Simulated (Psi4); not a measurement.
Run report: CF3O3S (charge −1), single-point calculation

CF3O3S, charge −1, multiplicity 3, SMILES [O-]S(=O)(=O)C(F)(F)F, computed with HF/3-21G, UHF (Psi4 1.11).

The geometry is that of the parent species in another charge or spin state. The geometry comes from this level: PBE0-D4/def2-TZVPD.

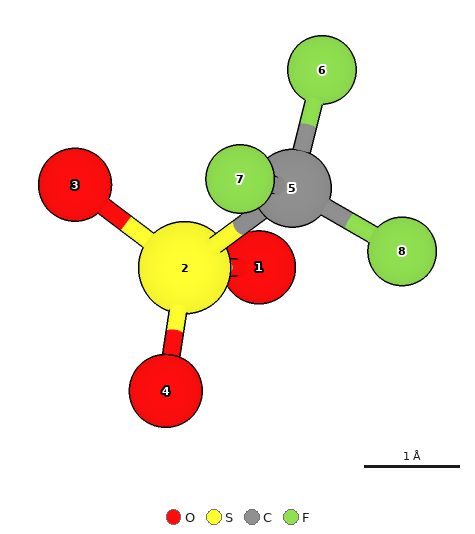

**Figure 1.** The structure (ball-and-stick view, seen at a tilt; atoms are numbered from 1 in the order of the input). Bond lengths as drawn: C–F 1.34 Å, C–S 1.85 Å and O–S 1.45 Å.

**Input (input.json)**
```
{
  "schema_name": "qcschema_input",
  "schema_version": 1,
  "molecule": {
    "schema_name": "qcschema_molecule",
    "schema_version": 2,
    "symbols": ["O", "S", "O", "O", "C", "F", "F", "F"],
    "geometry": [-0.85438298, -3.38988521, 1.01024759, 0.97226409, -1.61613158, 0.01483435, 3.06534364, -1.02574334, 1.67138717, 1.61221984, -1.93940702, -2.62329891, -0.83312356, 1.38486689, -0.01271786, -1.61444972, 2.04011053, 2.30797921, 0.55261261, 3.31446624, -0.89693961, -2.90048394, 1.23178018, -1.47149194],
    "molecular_charge": -1,
    "molecular_multiplicity": 3,
    "fix_symmetry": "c1",
    "fix_com": true,
    "fix_orientation": true
  },
  "driver": "energy",
  "model": {
    "method": "scf",
    "basis": "3-21G"
  },
  "keywords": {
    "reference": "uhf",
    "puream": true,
    "e_convergence": 1e-09,
    "d_convergence": 1e-08,
    "scf_type": "pk",
    "maxiter": 100,
    "scf_properties": ["DIPOLE", "MULLIKEN_CHARGES", "WIBERG_LOWDIN_INDICES"]
  }
}
```

Launched with:
```bash
psi4 --qcschema input.json -n 1 --memory 2200MB
```

**The program's output**
```
Psi4 1.11 release

   => Loading Basis Set <=

    Name: 3-21G
    Role: ORBITAL
    Keyword: BASIS

         ---------------------------------------------------------
                                   SCF
                              UHF Reference
                        1 Threads,   2098 MiB Core
         ---------------------------------------------------------

  ==> Geometry <==

    Molecular point group: c1
    Full point group: C1

    Geometry (in Bohr), charge = -1, multiplicity = 3:

       Center              X                  Y                   Z               Mass
    ------------   -----------------  -----------------  -----------------  -----------------
         O           -0.854382980000    -3.389885210000     1.010247590000    15.994914619570
         S            0.972264090000    -1.616131580000     0.014834350000    31.972071174400
         O            3.065343640000    -1.025743340000     1.671387170000    15.994914619570
         O            1.612219840000    -1.939407020000    -2.623298910000    15.994914619570
         C           -0.833123560000     1.384866890000    -0.012717860000    12.000000000000
         F           -1.614449720000     2.040110530000     2.307979210000    18.998403162730
         F            0.552612610000     3.314466240000    -0.896939610000    18.998403162730
         F           -2.900483940000     1.231780180000    -1.471491940000    18.998403162730

  Running in c1 symmetry.

  Rotational constants: A =      0.09158  B =      0.05275  C =      0.05275 [cm^-1]
  Rotational constants: A =   2745.45568  B =   1581.44159  C =   1581.43763 [MHz]
  Nuclear repulsion =  555.370021796957303

  Charge       = -1
  Multiplicity = 3
  Electrons    = 74
  Nalpha       = 38
  Nbeta        = 36

  ==> Algorithm <==

  SCF Algorithm Type is PK.
  DIIS enabled.
  MOM disabled.
  Fractional occupation disabled.
  Guess Type is SAD.
  Energy threshold   = 1.00e-09
  Density threshold  = 1.00e-08
  Integral threshold = 1.00e-12

  ==> Primary Basis <==

  Basis Set: 3-21G
    Blend: 3-21G
    Number of shells: 42
    Number of basis functions: 76
    Number of Cartesian functions: 76
    Spherical Harmonics?: true
    Max angular momentum: 1

  ==> Integral Setup <==

  Using in-core PK algorithm.
   Calculation information:
      Number of atoms:                   8
      Number of AO shells:              42
      Number of primitives:             78
      Number of atomic orbitals:        76
      Number of basis functions:        76

      Integral cutoff                 1.00e-12
      Number of threads:                 1

  Performing in-core PK
  Using 8564402 doubles for integral storage.
  We computed 269145 shell quartets total.
  Whereas there are 408156 unique shell quartets.

  ==> DiskJK: Disk-Based J/K Matrices <==

    J tasked:                  Yes
    K tasked:                  Yes
    wK tasked:                  No
    Memory [MiB]:             1573
    Schwarz Cutoff:          1E-12

  Minimum eigenvalue in the overlap matrix is 1.4733371408E-02.
  Reciprocal condition number of the overlap matrix is 4.1895558928E-03.
    Using symmetric orthogonalization.

  ==> Pre-Iterations <==

  SCF Guess: Superposition of Atomic Densities via on-the-fly atomic UHF (no occupation information).

   -------------------------
    Irrep   Nso     Nmo
   -------------------------
     A         76      76
   -------------------------
    Total      76      76
   -------------------------

  ==> Iterations <==

                        Total Energy        Delta E     RMS |[F,P]|

   @UHF iter SAD:  -952.81427690721898   -9.52814e+02   0.00000e+00
   @UHF iter   1:  -952.13802189041144    6.76255e-01   1.28050e-02 DIIS/ADIIS
   @UHF iter   2:  -952.43348968433327   -2.95468e-01   1.04988e-02 DIIS/ADIIS
   @UHF iter   3:  -952.67333359868940   -2.39844e-01   1.19188e-03 DIIS/ADIIS
   @UHF iter   4:  -952.69197480686410   -1.86412e-02   8.26350e-04 DIIS/ADIIS
   @UHF iter   5:  -952.70455364654833   -1.25788e-02   7.11780e-04 DIIS/ADIIS
   @UHF iter   6:  -952.71849534501314   -1.39417e-02   5.12076e-04 DIIS/ADIIS
   @UHF iter   7:  -952.72877565023612   -1.02803e-02   2.17266e-04 DIIS/ADIIS
   @UHF iter   8:  -952.72892982493670   -1.54175e-04   1.63882e-04 DIIS/ADIIS
   @UHF iter   9:  -952.72951410301414   -5.84278e-04   5.49105e-05 DIIS
   @UHF iter  10:  -952.72954513298350   -3.10300e-05   1.36585e-05 DIIS
   @UHF iter  11:  -952.72954699545892   -1.86248e-06   5.62329e-06 DIIS
   @UHF iter  12:  -952.72954727838123   -2.82922e-07   1.75513e-06 DIIS
   @UHF iter  13:  -952.72954729152798   -1.31467e-08   8.02842e-07 DIIS
   @UHF iter  14:  -952.72954729643902   -4.91104e-09   2.50159e-07 DIIS
   @UHF iter  15:  -952.72954729703088   -5.91854e-10   1.00716e-07 DIIS
   @UHF iter  16:  -952.72954729716469   -1.33809e-10   4.96261e-08 DIIS
   @UHF iter  17:  -952.72954729721175   -4.70664e-11   3.67180e-08 DIIS
   @UHF iter  18:  -952.72954729725279   -4.10409e-11   3.35465e-08 DIIS
   @UHF iter  19:  -952.72954729732464   -7.18501e-11   3.02127e-08 DIIS
   @UHF iter  20:  -952.72954729741605   -9.14042e-11   2.85593e-08 DIIS
   @UHF iter  21:  -952.72954729743878   -2.27374e-11   2.87654e-08 DIIS
   @UHF iter  22:  -952.72954729743685    1.93268e-12   2.84309e-08 DIIS
   @UHF iter  23:  -952.72954729743469    2.16005e-12   2.81425e-08 DIIS
   @UHF iter  24:  -952.72954729744060   -5.91172e-12   2.81396e-08 DIIS
   @UHF iter  25:  -952.72954729743310    7.50333e-12   2.71591e-08 DIIS
   @UHF iter  26:  -952.72954729741878    1.43245e-11   2.66790e-08 DIIS
   @UHF iter  27:  -952.72954729737103    4.77485e-11   2.36099e-08 DIIS
   @UHF iter  28:  -952.72954729726519    1.05842e-10   1.47886e-08 DIIS
   @UHF iter  29:  -952.72954729722960    3.55840e-11   6.03158e-09 DIIS
  Energy and wave function converged.

  ==> Post-Iterations <==

   @Spin Contamination Metric:   3.052380567E-02
   @S^2 Expected:                2.000000000E+00
   @S^2 Observed:                2.030523806E+00
   @S   Expected:                1.000000000E+00
   @S   Observed:                1.000000000E+00

    Orbital Energies [Eh]
    ---------------------

    Alpha Occupied:

       1A    -91.290816     2A    -26.068923     3A    -26.067759
       4A    -26.067757     5A    -20.255205     6A    -20.254471
       7A    -20.254466     8A    -11.285244     9A     -8.909252
      10A     -6.590098    11A     -6.577603    12A     -6.577603
      13A     -1.591150    14A     -1.485386    15A     -1.485384
      16A     -1.354925    17A     -1.179643    18A     -1.179635
      19A     -0.881319    20A     -0.736284    21A     -0.665807
      22A     -0.665806    23A     -0.608939    24A     -0.554457
      25A     -0.554456    26A     -0.525232    27A     -0.500592
      28A     -0.500591    29A     -0.491534    30A     -0.473306
      31A     -0.473305    32A     -0.352640    33A     -0.352636
      34A     -0.346717    35A     -0.295411    36A     -0.295409
      37A     -0.263583    38A      0.019342

    Alpha Virtual:

      39A      0.463938    40A      0.463940    41A      0.484846
      42A      0.609048    43A      0.652915    44A      0.652916
      45A      0.798613    46A      0.834811    47A      0.955121
      48A      0.955125    49A      1.118496    50A      1.118497
      51A      1.137070    52A      1.836960    53A      1.987035
      54A      1.987037    55A      2.070448    56A      2.071106
      57A      2.071109    58A      2.102440    59A      2.175172
      60A      2.175172    61A      2.254960    62A      2.315007
      63A      2.315008    64A      2.495179    65A      2.498367
      66A      2.498369    67A      2.509137    68A      2.649252
      69A      2.649254    70A      2.659663    71A      3.449327
      72A      3.449336    73A      3.823226    74A      4.079563
      75A      4.079567    76A      4.770903

    Beta Occupied:

       1A    -91.280661     2A    -26.065891     3A    -26.064732
       4A    -26.064730     5A    -20.242717     6A    -20.242000
       7A    -20.241996     8A    -11.243279     9A     -8.896013
      10A     -6.572836    11A     -6.572836    12A     -6.555287
      13A     -1.575497    14A     -1.475434    15A     -1.475432
      16A     -1.311437    17A     -1.139409    18A     -1.139404
      19A     -0.780523    20A     -0.665346    21A     -0.649484
      22A     -0.649483    23A     -0.560363    24A     -0.531117
      25A     -0.531115    26A     -0.500339    27A     -0.500338
      28A     -0.490636    29A     -0.450845    30A     -0.442964
      31A     -0.442963    32A     -0.292503    33A     -0.292502
      34A     -0.251670    35A     -0.218703    36A     -0.218700

    Beta Virtual:

      37A      0.112756    38A      0.495010    39A      0.515014
      40A      0.515016    41A      0.582780    42A      0.624289
      43A      0.689349    44A      0.689352    45A      0.814184
      46A      0.881861    47A      0.975497    48A      0.975501
      49A      1.143345    50A      1.143346    51A      1.187952
      52A      1.912122    53A      2.019923    54A      2.019927
      55A      2.084078    56A      2.108332    57A      2.108333
      58A      2.109733    59A      2.182090    60A      2.182091
      61A      2.304971    62A      2.324766    63A      2.324767
      64A      2.496140    65A      2.509083    66A      2.509085
      67A      2.513023    68A      2.650089    69A      2.650092
      70A      2.682342    71A      3.466743    72A      3.466751
      73A      3.842294    74A      4.087454    75A      4.087459
      76A      4.777393

    Final Occupation by Irrep:
              A
    DOCC [    36 ]
    SOCC [     2 ]
    NA   [    38 ]
    NB   [    36 ]

  @UHF Final Energy:  -952.72954729722960

   => Energetics <=

    Nuclear Repulsion Energy =            555.3700217969573032
    One-Electron Energy =               -2441.5759481973423135
    Two-Electron Energy =                 933.4763791031555229
    Total Energy =                       -952.7295472972296011

  UHF NO Occupations:
  HONO-2 :   36  A 1.9942973
  HONO-1 :   37  A 1.0000000
  HONO-0 :   38  A 1.0000000
  LUNO+0 :   39  A 0.0057027
  LUNO+1 :   40  A 0.0057023
  LUNO+2 :   41  A 0.0021076
  LUNO+3 :   42  A 0.0004167

Computation Completed

Properties will be evaluated at   0.000000,   0.000000,   0.000000 [a0]

Properties computed using the SCF density matrix

 Multipole Moments:

 ------------------------------------------------------------------------------------
     Multipole            Electronic (a.u.)      Nuclear  (a.u.)        Total (a.u.)
 ------------------------------------------------------------------------------------

 L = 1.  Multiply by 2.5417464519 to convert [e a0] to [Debye]
 Dipole X            :         -6.3567773            5.4820386           -0.8747386
 Dipole Y            :         10.5659886           -9.1119759            1.4540127
 Dipole Z            :         -0.0969710            0.0836582           -0.0133128
 Magnitude           :                                                    1.6969083

 ------------------------------------------------------------------------------------
  Mulliken Charges: (a.u.)
   Center  Symbol    Alpha    Beta     Spin     Total
       1     O     4.53423  4.28585  0.24838 -0.82009
       2     S     7.31454  6.92492  0.38962  1.76054
       3     O     4.53424  4.28585  0.24839 -0.82008
       4     O     4.53423  4.28587  0.24836 -0.82009
       5     C     2.93994  2.15413  0.78581  0.90593
       6     F     4.71427  4.68780  0.02648 -0.40207
       7     F     4.71428  4.68780  0.02648 -0.40207
       8     F     4.71427  4.68780  0.02648 -0.40207

   Total alpha = 38.00000, Total beta = 36.00000, Total charge = -1.00000

  Wiberg Bond Indices using Orthogonal Lowdin Orbitals:

  Total Bond Index:
  Irrep: 1 Size: 8 x 8

                 1                   2                   3                   4                   5

    1     0.00000000000000     1.37283918611105     0.22033454069094     0.22032515134419     0.05950858140284
    2     1.37283918611105     0.00000000000000     1.37283686137788     1.37283767020846     0.34645423997214
    3     0.22033454069094     1.37283686137788     0.00000000000000     0.22032754674146     0.05950964837144
    4     0.22032515134419     1.37283767020846     0.22032754674146     0.00000000000000     0.05950384241165
    5     0.05950858140284     0.34645423997214     0.05950964837144     0.05950384241165     0.00000000000000
    6     0.01431730039433     0.02792070527801     0.01434428091010     0.00585370100089     1.11455110438024
    7     0.00585397174342     0.02791922917230     0.01431754059992     0.01434267546436     1.11455148690327
    8     0.01434418846235     0.02791986669040     0.00585425643023     0.01431621990145     1.11455453420951

                 6                   7                   8

    1     0.01431730039433     0.00585397174342     0.01434418846235
    2     0.02792070527801     0.02791922917230     0.02791986669040
    3     0.01434428091010     0.01431754059992     0.00585425643023
    4     0.00585370100089     0.01434267546436     0.01431621990145
    5     1.11455110438024     1.11455148690327     1.11455453420951
    6     0.00000000000000     0.06466957800634     0.06466977385109
    7     0.06466957800634     0.00000000000000     0.06466981473538
    8     0.06466977385109     0.06466981473538     0.00000000000000

  Alpha Contribution:
  Irrep: 1 Size: 8 x 8

                 1                   2                   3                   4                   5

    1     0.00000000000000     0.65533184448250     0.07040494719553     0.07040564022525     0.01506592412496
    2     0.65533184448250     0.00000000000000     0.65532948219515     0.65533404421696     0.12949125233535
    3     0.07040494719553     0.65532948219515     0.00000000000000     0.07040530512183     0.01506609495255
    4     0.07040564022525     0.65533404421696     0.07040530512183     0.00000000000000     0.01506596044334
    5     0.01506592412496     0.12949125233535     0.01506609495255     0.01506596044334     0.00000000000000
    6     0.00207843631293     0.01280899900491     0.00208508126265     0.00201262713855     0.54924342671581
    7     0.00201248937440     0.01280846111337     0.00207838259843     0.00208504946005     0.54924141626120
    8     0.00208507001387     0.01280869066131     0.00201261133613     0.00207835608566     0.54924383332244

                 6                   7                   8

    1     0.00207843631293     0.00201248937440     0.00208507001387
    2     0.01280899900491     0.01280846111337     0.01280869066131
    3     0.00208508126265     0.00207838259843     0.00201261133613
    4     0.00201262713855     0.00208504946005     0.00207835608566
    5     0.54924342671581     0.54924141626120     0.54924383332244
    6     0.00000000000000     0.03301389682193     0.03301404975885
    7     0.03301389682193     0.00000000000000     0.03301388239397
    8     0.03301404975885     0.03301388239397     0.00000000000000

  Beta Contribution:
  Irrep: 1 Size: 8 x 8

                 1                   2                   3                   4                   5

    1     0.00000000000000     0.71750734162854     0.14992959349541     0.14991951111894     0.04444265727789
    2     0.71750734162854     0.00000000000000     0.71750737918272     0.71750362599151     0.21696298763679
    3     0.14992959349541     0.71750737918272     0.00000000000000     0.14992224161963     0.04444355341889
    4     0.14991951111894     0.71750362599151     0.14992224161963     0.00000000000000     0.04443788196831
    5     0.04444265727789     0.21696298763679     0.04444355341889     0.04443788196831     0.00000000000000
    6     0.01223886408140     0.01511170627310     0.01225919964745     0.00384107386234     0.56530767766444
    7     0.00384148236902     0.01511076805893     0.01223915800149     0.01225762600431     0.56531007064208
    8     0.01225911844848     0.01511117602909     0.00384164509410     0.01223786381578     0.56531070088708

                 6                   7                   8

    1     0.01223886408140     0.00384148236902     0.01225911844848
    2     0.01511170627310     0.01511076805893     0.01511117602909
    3     0.01225919964745     0.01223915800149     0.00384164509410
    4     0.00384107386234     0.01225762600431     0.01223786381578
    5     0.56530767766444     0.56531007064208     0.56531070088708
    6     0.00000000000000     0.03165568118441     0.03165572409225
    7     0.03165568118441     0.00000000000000     0.03165593234141
    8     0.03165572409225     0.03165593234141     0.00000000000000

  Atomic Valences:

 #  #
 Irrep: 1
      1:    1.907522920149121
      2:    4.548727758810246
      3:    1.907524675121968
      4:    1.907506807072474
      5:    3.868633437651110
      6:    1.306326443821011
      7:    1.306324296624987
      8:    1.306328654280417

	total time  =          2 seconds =       0.03 minutes

    Psi4 run time: 0:00:01.87
```

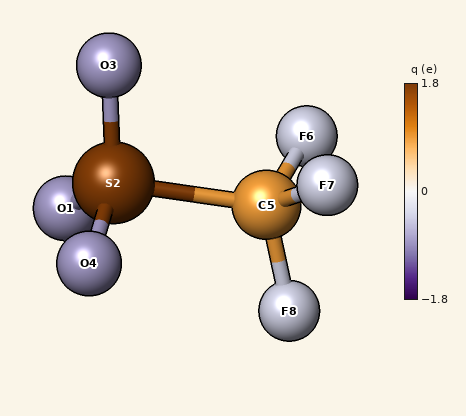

**Figure 2.** Mulliken charges, as the colour of each atom (ball-and-stick view, seen at a tilt; atoms are numbered from 1 in the order of the input). By element: O −0.82, S +1.76, C +0.91 and F −0.40 e.

**Summary**

```csv
quantity,value
outcome,converged
total energy,−952.729547 hartree
basis functions,76
⟨S²⟩,2.031
hardware,"1 thread of Intel Xeon (Granite Rapids), 64 GiB of memory available, shared host"
wall time,2.8 s
peak memory,0.24 GiB
```

**Remarks**

Further notes kept with the run: unbound anion.
